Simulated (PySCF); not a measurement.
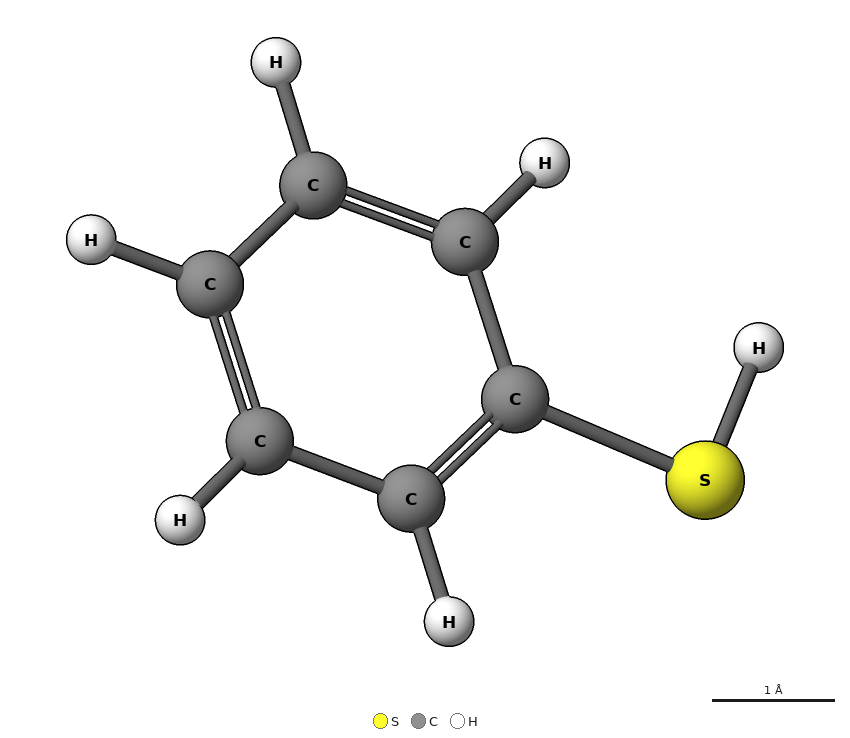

Ball-and-stick drawing of a structure.

The geometry was computed by an optimisation with PBE0-D3(BJ)/def2-SVP. No frequency run is at hand to confirm it as a minimum.

> Give the formula.

C6H6S, 13 atoms: 6 carbon, 6 hydrogen and 1 sulfur.

> Count the bonded pairs by element.

6 C–C, 5 C–H, 1 C–S, 1 S–H.

> Give the symmetry (Schoenflies symbol).

Cs.

The parts below concern this one geometry. Atoms keep their numbers from picture to picture.

**Geometry**

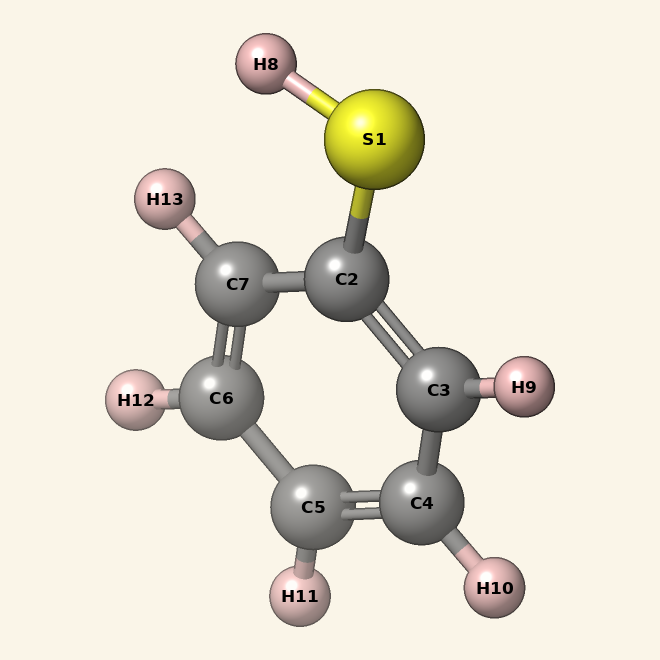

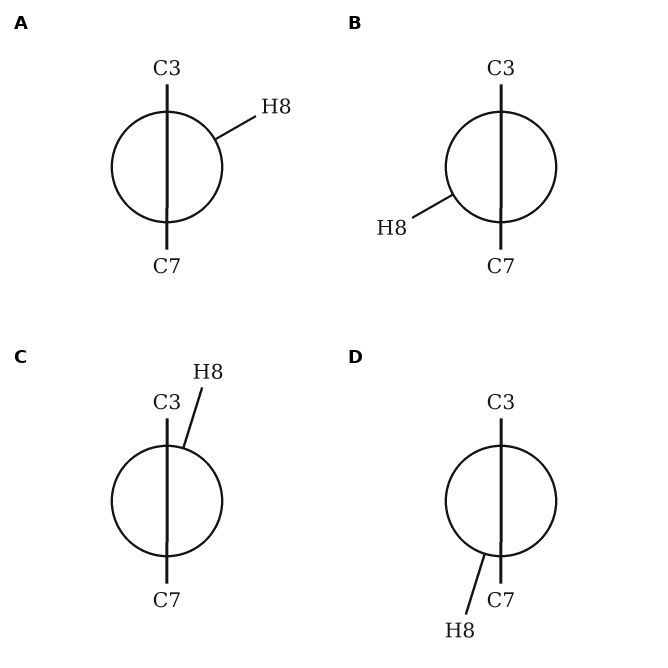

Distant atoms are faded towards the background colour. Bonds that would overlap in a projection are set slightly apart. No frequency run is at hand to confirm it as a minimum.

> Which Newman projection shows the view along C2–S1, with C2 in front?

D. The torsion angle C3–C2–S1–H8 is 180°, antiperiplanar (anti).

**Quadrupole coupling**

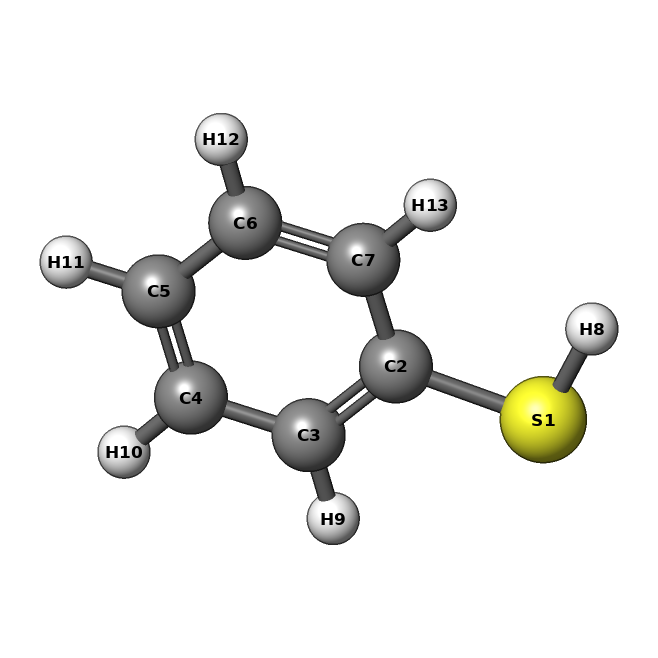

No frequency run is at hand to confirm it as a minimum. Electric field gradients from the ground-state density, PBE0/pcSseg-1 in chloroform (IEF-PCM) (PySCF 2.14.0), non-relativistic apart from any core potentials.

Give the largest field-gradient component, the quadrupole coupling constant and the asymmetry for 33S at S1 (Q = −67.81 mb), 2H at H8 (Q = 2.86 mb), 2H at H9 (Q = 2.86 mb).

```json
{"atom": "S1", "V_zz (a.u.)": "−2.599", "e²qQ/h (MHz)": "41.4", "η": "0.78"}
{"atom": "H8", "V_zz (a.u.)": "0.219", "e²qQ/h (MHz)": "0.147", "η": "0.20"}
{"atom": "H9", "V_zz (a.u.)": "0.299", "e²qQ/h (MHz)": "0.201", "η": "0.09"}
```

**Polarisability**

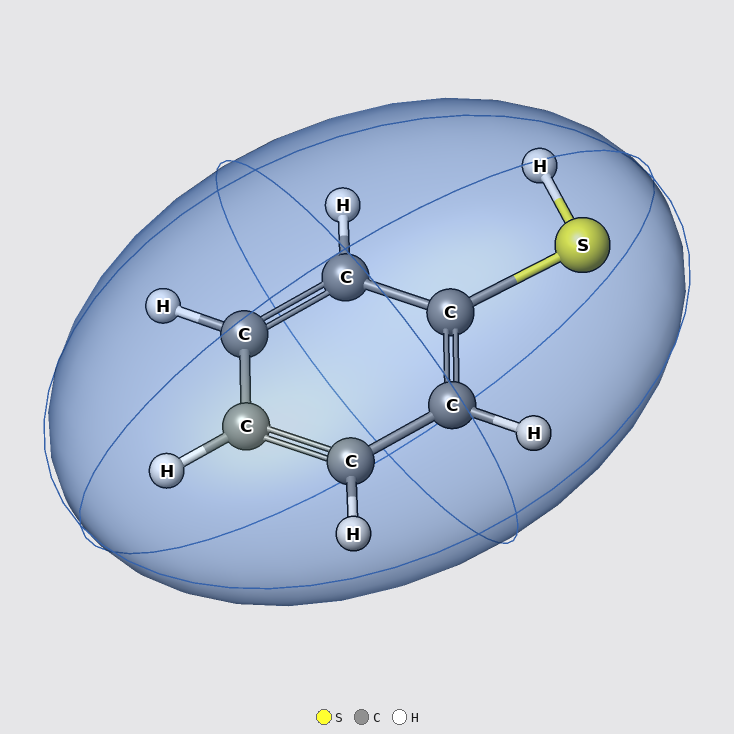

The ellipsoid shows the static dipole polarisability: its half-axes are proportional to the principal values. No frequency run is at hand to confirm it as a minimum. Method: CAM-B3LYP/def2-SVPD in methanol (IEF-PCM) (PySCF 2.14.0).

> Give the principal values, the mean and the anisotropy.

Principal values 80.6, 134.1, 171.7 bohr³; mean 128.8 bohr³ (19.08 Å³); anisotropy 79.2 bohr³, so the longest axis is 2.13 times the shortest.

**Ring current**

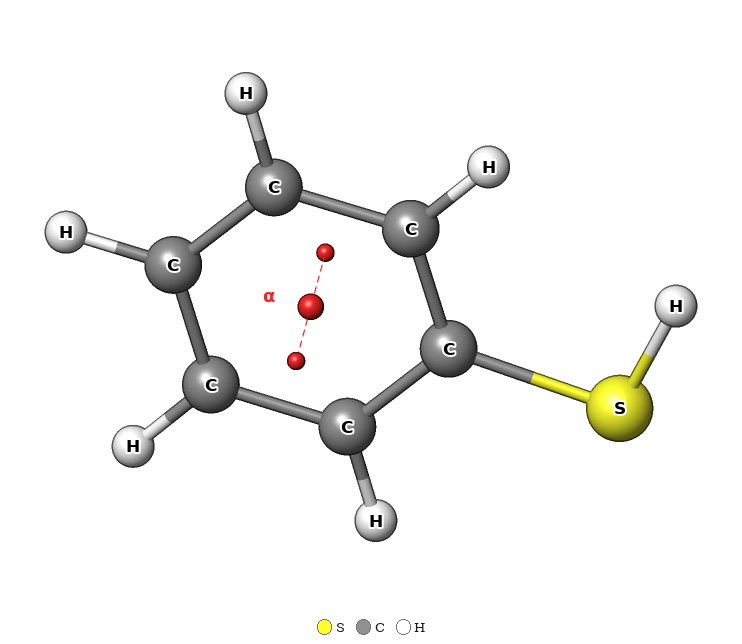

The small points mark where nucleus-independent chemical shifts (NICS) were computed: at the centre of each lettered ring and 1 Å above and below it. No frequency run is at hand to confirm it as a minimum. Properties computed with GIAO PBE0/pcSseg-1 NMR shielding, non-relativistic, IEF-PCM methanol (PySCF 2.14.0).

Give NICS(0), NICS(1) and the out-of-plane component NICS(1)zz for each ring (means of the two sides).

```
ring  members  NICS(0)  NICS(1)  NICS(1)zz
   α       C6     −8.1    −10.8      −26.7
```

Values in ppm.

> What do the values say about the ring currents?

Ring α: diatropic, as in an aromatic ring. NICS is one index among several.

Wall times with 13 atoms in the input: PBE0/pcSseg-1 NMR shielding (2 runs), 17 to 19 s each; TDDFT CAM-B3LYP/def2-SVPD, 34 s; PBE0-D3(BJ)/def2-SVP geometry optimisation, 38 s. They ran on one thread (processor not recorded). This isn't a like-for-like benchmark.
